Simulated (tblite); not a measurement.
**Run report: CH₈O₃Si₃, geometry relaxation**

CH₈O₃Si₃, computed with GFN2-xTB geometry optimisation, gas phase (tblite 0.8.0).

It belongs to a series of runs on one base structure; here: Si replaced by C.

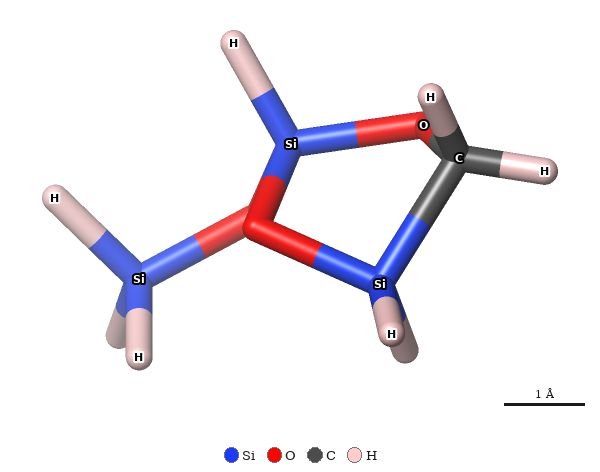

The input geometry (stick view, seen at a tilt). Bond lengths as drawn: C–H 1.10 to 1.12 Å, C–O 1.37 Å, C–Si 1.88 Å, H–Si 1.44 to 1.48 Å and O–Si 1.71 to 1.74 Å.

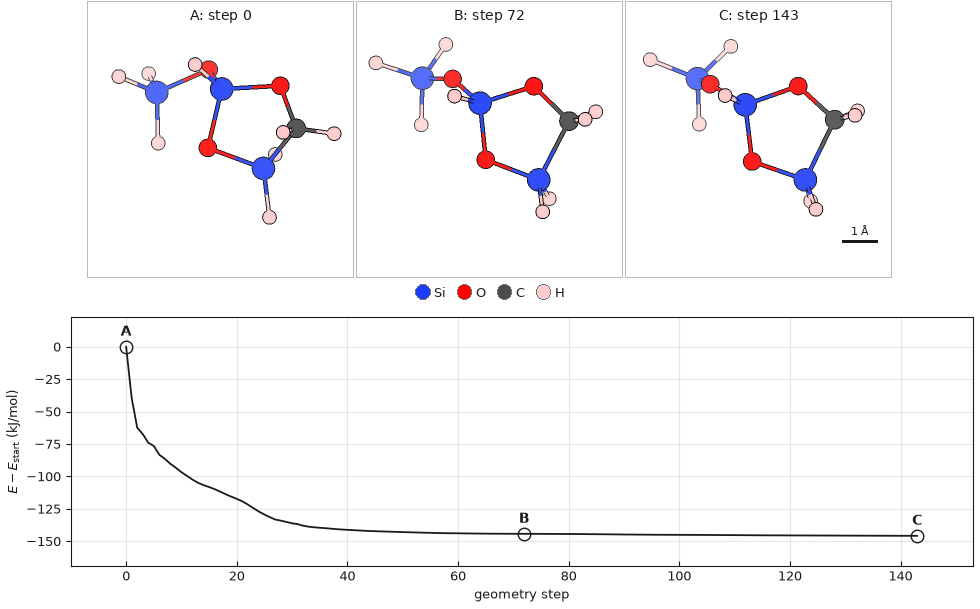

Frames of the relaxation (ball-and-stick view, seen at a tilt) above the curves, on which the letters mark them (steps are counted from 0).

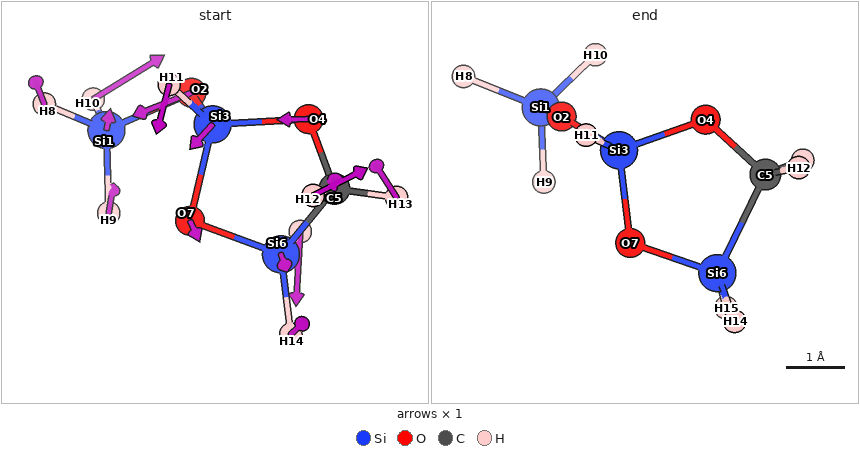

Before (left) and after (right) the relaxation, at one scale (ball-and-stick view, seen at a tilt). The pink arrows give the displacements, at true length. The energy falls by 145.8 kJ/mol in 143 geometry steps. Largest force component: 2.8 eV/Å at the start, 0.005 eV/Å at the end. The largest moves after the best rigid fit, 1.59 Å, are those of H10 and H13. Largest moves by element: H 1.59 Å, O 1.40 Å, Si 0.71 Å, C 0.65 Å. Among the contacts that change: Si6–O7 1.735 → 1.623 Å, O2–Si3 1.709 → 1.603 Å, Si1–O2 1.729 → 1.627 Å, Si3–O4 1.712 → 1.620 Å. Among the angles that change: Si1–O2–Si3 112.1° → 147.4°, Si3–O7–Si6 97.2° → 116.4°, Si3–O4–C5 109.5° → 117.9°. (Atoms are counted from 1 in the order of the input.)

These pictures come from the run below.

## Input
```
{"job": {"kind": "relax", "xc": "GFN2-xTB", "basis": "xTB"}, "charge": 0, "multiplicity": 1}
Si     2.682500    -0.148700    -0.033700
O      1.459100     0.089200     1.165300
Si     0.106000     0.928000     0.544600
O     -1.301700     0.604200     1.463800
C     -2.308600     0.187700     0.628200
Si    -1.348200    -0.949700    -0.523600
O     -0.152100     0.208500    -1.013100
H      3.155300     1.180800    -0.480800
H      2.214300    -0.965200    -1.149200
H      3.790300    -0.853000     0.593200
H      0.339400     2.366700     0.440700
H     -2.659600     1.100700     0.078500
H     -3.149600    -0.326200     1.115400
H     -2.127800    -1.463000    -1.622900
H     -0.703600    -1.952000     0.307600
```

The first line tells a small driver script what to run in tblite; the rest is the geometry in Å.

Command:
```bash
OMP_NUM_THREADS=1 python <driver script> task.json out
```

## Output
```
step      E/eV     max force
  0    -647.98883    3.202
  1    -648.39959    2.172
  2    -648.63541    1.028
  3    -648.68655    0.611
  4    -648.75578    0.501
  5    -648.78192    0.458
  6    -648.85199    0.524
  7    -648.88475    0.538
  8    -648.92445    0.498
  9    -648.95641    0.447
 10    -648.99152    0.450
 11    -649.02116    0.450
 12    -649.05038    0.453
 13    -649.07602    0.405
 14    -649.09496    0.327
 15    -649.10996    0.303
 16    -649.12677    0.380
 17    -649.14660    0.434
 18    -649.16749    0.425
 19    -649.18656    0.388
 20    -649.20427    0.348
 21    -649.22404    0.328
 22    -649.24959    0.381
 23    -649.27867    0.465
 24    -649.30607    0.383
 25    -649.32972    0.373
 26    -649.35094    0.377
 27    -649.37001    0.384
 28    -649.37866    0.466
 29    -649.38929    0.412
 30    -649.39958    0.235
 31    -649.40621    0.186
 32    -649.41921    0.308
 33    -649.42669    0.272
 34    -649.43179    0.143
 35    -649.43504    0.158
 36    -649.43856    0.163
 37    -649.44250    0.223
 38    -649.44638    0.194
 39    -649.44946    0.112
 40    -649.45191    0.119
 41    -649.45442    0.123
 42    -649.45702    0.131
 43    -649.45942    0.123
 44    -649.46125    0.119
 45    -649.46283    0.112
 46    -649.46428    0.103
 47    -649.46559    0.095
 48    -649.46681    0.085
 49    -649.46829    0.101
 50    -649.46990    0.093
 51    -649.47141    0.080
 52    -649.47257    0.103
 53    -649.47359    0.101
 54    -649.47481    0.094
 55    -649.47623    0.097
 56    -649.47742    0.072
 57    -649.47821    0.080
 58    -649.47880    0.068
 59    -649.47947    0.064
 60    -649.48026    0.054
 61    -649.48082    0.044
 62    -649.48123    0.049
 63    -649.48156    0.044
 64    -649.48195    0.043
 65    -649.48241    0.039
 66    -649.48281    0.038
 67    -649.48309    0.051
 68    -649.48326    0.031
 69    -649.48339    0.024
 70    -649.48348    0.022
 71    -649.48357    0.020
 72    -649.48365    0.022
 73    -649.48374    0.024
 74    -649.48385    0.023
 75    -649.48395    0.022
 76    -649.48405    0.025
 77    -649.48415    0.024
 78    -649.48429    0.031
 79    -649.48453    0.040
 80    -649.48491    0.057
 81    -649.48534    0.052
 82    -649.48559    0.070
 83    -649.48550    0.082
 84    -649.48610    0.048
 85    -649.48629    0.038
 86    -649.48697    0.044
 87    -649.48757    0.052
 88    -649.48834    0.072
 89    -649.48888    0.067
 90    -649.48916    0.083
 91    -649.48962    0.038
 92    -649.48990    0.032
 93    -649.49045    0.053
 94    -649.49071    0.061
 95    -649.49102    0.050
 96    -649.49123    0.019
 97    -649.49131    0.021
 98    -649.49137    0.021
 99    -649.49149    0.029
100    -649.49172    0.039
101    -649.49194    0.036
102    -649.49211    0.025
103    -649.49223    0.028
104    -649.49239    0.033
105    -649.49266    0.051
106    -649.49305    0.059
107    -649.49344    0.070
108    -649.49374    0.045
109    -649.49397    0.045
110    -649.49422    0.038
111    -649.49456    0.046
112    -649.49490    0.054
113    -649.49518    0.042
114    -649.49545    0.043
115    -649.49569    0.034
116    -649.49592    0.042
117    -649.49615    0.045
118    -649.49644    0.039
119    -649.49669    0.036
120    -649.49685    0.027
121    -649.49699    0.021
122    -649.49709    0.019
123    -649.49717    0.019
124    -649.49724    0.020
125    -649.49730    0.022
126    -649.49737    0.026
127    -649.49746    0.032
128    -649.49757    0.035
129    -649.49770    0.034
130    -649.49786    0.029
131    -649.49803    0.025
132    -649.49816    0.027
133    -649.49823    0.015
134    -649.49828    0.018
135    -649.49834    0.026
136    -649.49847    0.035
137    -649.49868    0.039
138    -649.49899    0.046
139    -649.49932    0.042
140    -649.49959    0.028
141    -649.49972    0.019
142    -649.49976    0.013
143    -649.49977    0.007
```

## Trajectory as extended XYZ (Å, eV, eV/Å), 7 of the 144 frames kept, from step=0 to step=143
```
15
Properties=species:S:1:pos:R:3:forces:R:3 step=0 energy=-647.98883
Si    2.6825   -0.1487   -0.0337   -0.5840   0.3540   0.8470
O     1.4591    0.0892    1.1653   -0.5160   1.0050  -2.3150
Si    0.1060    0.9280    0.5446    0.6230  -1.3200   0.7240
O    -1.3017    0.6042    1.4638    2.7680   0.9880   0.1240
C    -2.3086    0.1877    0.6282   -1.1320  -0.0760  -1.5560
Si   -1.3482   -0.9497   -0.5236    0.9130   0.4990  -1.3290
O    -0.1521    0.2085   -1.0131   -1.5700  -0.5110   2.7440
H     3.1553    1.1808   -0.4808   -0.2310  -0.2520   0.1260
H     2.2143   -0.9652   -1.1492   -0.0700   0.0560   0.0570
H     3.7903   -0.8530    0.5932   -0.1460  -0.0290   0.3780
H     0.3394    2.3667    0.4407   -0.1510  -0.4360  -0.1060
H    -2.6596    1.1007    0.0785   -0.3520  -0.7300   0.3380
H    -3.1496   -0.3262    1.1154    0.3420   0.5590   0.3560
H    -2.1278   -1.4630   -1.6229    0.1020   0.0800  -0.3420
H    -0.7036   -1.9520    0.3076    0.0040  -0.1880  -0.0450
15
Properties=species:S:1:pos:R:3:forces:R:3 step=24 energy=-649.30607
Si    2.8142   -0.1166    0.0940   -0.0140   0.0390   0.2430
O     1.5347    0.4520    0.9427   -0.0920   0.1090  -0.0430
Si    0.1382    1.0229    0.3754   -0.1340  -0.0830  -0.2150
O    -1.1365    0.7829    1.3432    0.0740   0.0270   0.3190
C    -2.2487    0.0660    0.8075    0.1050   0.1250  -0.0850
Si   -1.5121   -0.9481   -0.6419   -0.0140  -0.1760  -0.2260
O    -0.2512    0.0421   -0.8892   -0.0370  -0.1750  -0.1400
H     3.4594    1.0579   -0.4694    0.1560   0.1450  -0.0190
H     2.4327   -0.9947   -1.0002   -0.0620  -0.1380  -0.0390
H     3.5439   -0.7972    1.1562    0.0290  -0.0030   0.0050
H     0.2348    2.3656   -0.1855   -0.0060  -0.1790   0.1800
H    -2.9529    0.8312    0.4537   -0.1030  -0.2390   0.1390
H    -2.7148   -0.5326    1.6026    0.1550   0.3320  -0.1110
H    -2.1900   -0.9354   -1.9272   -0.1160   0.0340   0.0650
H    -1.1561   -2.2879   -0.1477    0.0590   0.1830  -0.0750
15
Properties=species:S:1:pos:R:3:forces:R:3 step=48 energy=-649.46681
Si    2.9466   -0.0760    0.2910    0.0010   0.0230   0.0090
O     1.5610    0.7085    0.6336    0.0440  -0.0210  -0.0190
Si    0.0985    1.0154    0.0529    0.0530  -0.0350   0.0080
O    -1.0293    0.8262    1.1941    0.0450   0.0340   0.0600
C    -2.1184   -0.0396    0.9155   -0.0230   0.0470  -0.0060
Si   -1.7324   -0.8925   -0.7632   -0.0410   0.0160  -0.0380
O    -0.3293   -0.1304   -1.0492   -0.0400  -0.0090  -0.0070
H     3.8520    0.9468   -0.2359   -0.0120  -0.0090  -0.0080
H     2.6864   -1.1196   -0.7017    0.0610   0.0020   0.0590
H     3.3881   -0.5943    1.5871   -0.0490  -0.0050  -0.0490
H     0.0717    2.3002   -0.6073   -0.0190   0.0400   0.0040
H    -3.0240    0.5758    0.8779    0.0120  -0.0430   0.0320
H    -2.2143   -0.7211    1.7645   -0.0360  -0.0020  -0.0250
H    -2.6807   -0.4707   -1.7841   -0.0370  -0.0080  -0.0480
H    -1.4803   -2.3207   -0.6612    0.0410  -0.0290   0.0300
15
Properties=species:S:1:pos:R:3:forces:R:3 step=72 energy=-649.48365
Si    3.0084   -0.0797    0.3225   -0.0190  -0.0040   0.0110
O     1.5792    0.6849    0.4206    0.0150   0.0050  -0.0090
Si    0.0759    1.0118   -0.0221    0.0130  -0.0130   0.0060
O    -0.9626    0.7576    1.1932   -0.0010  -0.0020   0.0000
C    -2.0978   -0.0555    0.9345    0.0140  -0.0080  -0.0110
Si   -1.8189   -0.8654   -0.7894    0.0060   0.0060   0.0000
O    -0.4624   -0.0529   -1.1560    0.0040  -0.0020  -0.0020
H     3.9431    0.9334   -0.1647    0.0030   0.0080  -0.0070
H     2.9162   -1.2127   -0.5975   -0.0080   0.0020   0.0010
H     3.3071   -0.5120    1.6873   -0.0170   0.0040  -0.0030
H     0.0123    2.3426   -0.5839   -0.0030   0.0030   0.0040
H    -2.9827    0.5878    0.9664    0.0050   0.0000   0.0000
H    -2.1833   -0.7681    1.7581   -0.0050   0.0000   0.0040
H    -2.8429   -0.4797   -1.7511   -0.0020   0.0000   0.0050
H    -1.4960   -2.2842   -0.7041   -0.0060   0.0020   0.0030
15
Properties=species:S:1:pos:R:3:forces:R:3 step=95 energy=-649.49102
Si    2.9912   -0.0572    0.3857   -0.0130   0.0280   0.0390
O     1.6497    0.7987    0.0570    0.0060  -0.0170  -0.0070
Si    0.0771    0.9981   -0.1542    0.0140   0.0130   0.0000
O    -0.7923    0.6358    1.1641   -0.0090   0.0050  -0.0040
C    -1.9792   -0.1192    0.9712   -0.0080  -0.0120   0.0060
Si   -1.8897   -0.8378   -0.8134   -0.0160   0.0060   0.0020
O    -0.5354   -0.0593   -1.2556   -0.0060   0.0060   0.0010
H     4.0564    0.8601   -0.0130   -0.0040  -0.0050  -0.0100
H     3.0023   -1.2970   -0.3890   -0.0200  -0.0050  -0.0180
H     3.0056   -0.3354    1.8216   -0.0070  -0.0080   0.0030
H    -0.1212    2.3450   -0.6436    0.0110   0.0040  -0.0050
H    -2.8314    0.5549    1.1083    0.0150  -0.0070  -0.0040
H    -2.0268   -0.8654    1.7679    0.0210  -0.0010  -0.0150
H    -2.9855   -0.3435   -1.6385    0.0080  -0.0130   0.0060
H    -1.6252   -2.2696   -0.8544    0.0070   0.0070   0.0080
15
Properties=species:S:1:pos:R:3:forces:R:3 step=119 energy=-649.49669
Si    2.9139   -0.0765    0.4138    0.0030  -0.0040  -0.0080
O     1.6521    0.8376   -0.0473    0.0110   0.0110   0.0100
Si    0.0759    1.0592   -0.2163   -0.0180   0.0040   0.0050
O    -0.7582    0.6888    1.1234    0.0020   0.0200   0.0010
C    -1.9021   -0.1410    0.9852   -0.0140   0.0100  -0.0150
Si   -1.8704   -0.8289   -0.8122   -0.0080   0.0020  -0.0300
O    -0.5728    0.0124   -1.3065   -0.0070   0.0030  -0.0060
H     4.0466    0.7754    0.0591    0.0020  -0.0140   0.0030
H     2.8961   -1.3370   -0.3295    0.0040   0.0000   0.0000
H     2.8199   -0.3193    1.8534   -0.0020  -0.0010  -0.0010
H    -0.1070    2.4113   -0.6948   -0.0190  -0.0170   0.0110
H    -2.7870    0.4688    1.1930    0.0110   0.0040   0.0000
H    -1.8458   -0.9069    1.7626    0.0020   0.0010  -0.0020
H    -3.0167   -0.3880   -1.5988    0.0170   0.0020   0.0320
H    -1.5489   -2.2479   -0.8711    0.0150  -0.0190   0.0020
15
Properties=species:S:1:pos:R:3:forces:R:3 step=143 energy=-649.49977
Si    2.8531   -0.1083    0.3864   -0.0030   0.0010  -0.0050
O     1.6427    0.9152    0.0201    0.0040  -0.0050   0.0010
Si    0.0671    1.1242   -0.1874    0.0050   0.0000   0.0000
O    -0.7929    0.7515    1.1341   -0.0010   0.0000  -0.0010
C    -1.9014   -0.1228    0.9798   -0.0030   0.0000   0.0020
Si   -1.7848   -0.8545   -0.7965    0.0000   0.0010  -0.0030
O    -0.5376    0.0607   -1.2877    0.0000  -0.0010   0.0020
H     4.0291    0.6815    0.0312    0.0010  -0.0020   0.0020
H     2.7340   -1.3307   -0.4100    0.0010   0.0040  -0.0020
H     2.7853   -0.4177    1.8151   -0.0040   0.0040   0.0000
H    -0.1301    2.4698   -0.6737    0.0020  -0.0040  -0.0020
H    -2.8124    0.4617    1.1404   -0.0020   0.0000   0.0010
H    -1.8450   -0.8644    1.7801   -0.0030  -0.0040   0.0020
H    -2.9424   -0.5065   -1.6097    0.0020   0.0010   0.0020
H    -1.3692   -2.2518   -0.8082    0.0030   0.0050   0.0030
```

## Results in brief

- outcome: converged
- total energy: −649.4998 eV
- hardware: 1 CPU thread, shared host
- wall time: 1.9 s
- peak memory: 0.18 GiB

Hardware used: one thread of Arm Neoverse N1. The machine was shared with other jobs.
